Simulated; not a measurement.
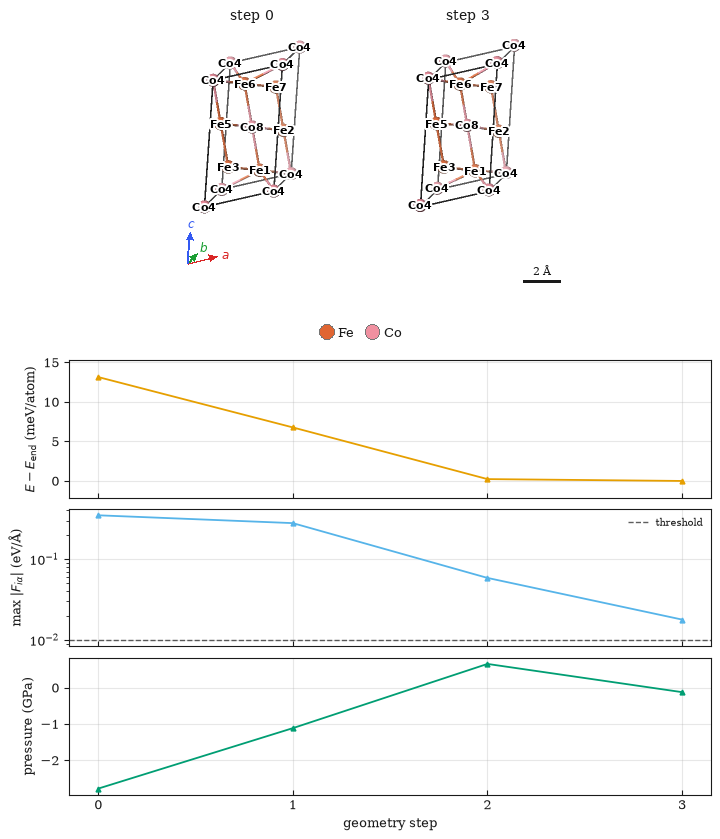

First and last geometry of a relaxation of a crystal of Fe3Co (built on the BiF3 (D0_3) type), with the history of the run. A ball-and-stick model of the reduced cell, seen slightly off an axis. Lengths and directions refer to the drawn axes.

Case: antiferromagnetic, doubled cell, propagation vector (0, 0, 1/2).

The calculation used DFT PBE, scalar-relativistic, plane waves, PAW. Set-up: plane-wave cutoff 420 eV; k-point mesh 12 × 12 × 6; occupations gaussian; smearing width 0.1 eV; collinear spin; cell and atoms relaxed; force threshold 0.01 eV/Å; at most 60 steps.

### Did the run converge, and what did it change?

The run was cut off at its time limit before the relaxation converged, so the last structure is only a point on the way. After 3 geometry steps the energy has fallen by 13.2 meV per atom. The largest force component goes from 0.35 to 0.018 eV/Å. The pressure goes from −2.78 to −0.12 GPa. The largest moves relative to the cell, 0.077 Å, are those of Co4 and Co8. Co4 goes along [−1 −1 3]. Largest moves by element: Co 0.077 Å, Fe 0.051 Å. Cell: a = b 4.027 → 3.989 Å (−1.0 %), c 6.975 → 7.013 Å (+0.5 %), α 73.2° → 73.5°, β 73.2° → 73.5°. Volume −1.2 %. Among the contacts that change: Co4–Fe5 2.466 → 2.580 Å, Fe2–Co4 2.466 → 2.356 Å, Fe2–Fe7 2.466 → 2.529 Å, Fe1–Co4 2.466 → 2.416 Å. The space group (tolerance 0.01 Å) goes from Fm-3m (No. 225) to R3m (No. 160).

| step | E − E(0), meV/atom | largest force component, eV/Å | pressure, GPa | volume, Å³/atom |
| --- | --- | --- | --- | --- |
| 0 | 0.00 | 0.3487 | -2.78 | 11.546 |
| 1 | -6.38 | 0.2790 | -1.11 | 11.441 |
| 2 | -12.92 | 0.0586 | 0.66 | 11.367 |
| 3 | -13.16 | 0.0179 | -0.12 | 11.409 |

Run time: the PBE cell relaxation behind this (8 atoms in its input) was stopped at its time limit after 9.9 min of wall time on one thread of Arm Neoverse V2, with a peak memory of 1.1 GiB. Launch command: `dft run input.yaml --threads 1 --pin off --max-ram 2560MiB --backend cpu --events-out ev --progress --plain --runs-dir out`. The host was shared with other jobs. The program was a development build.
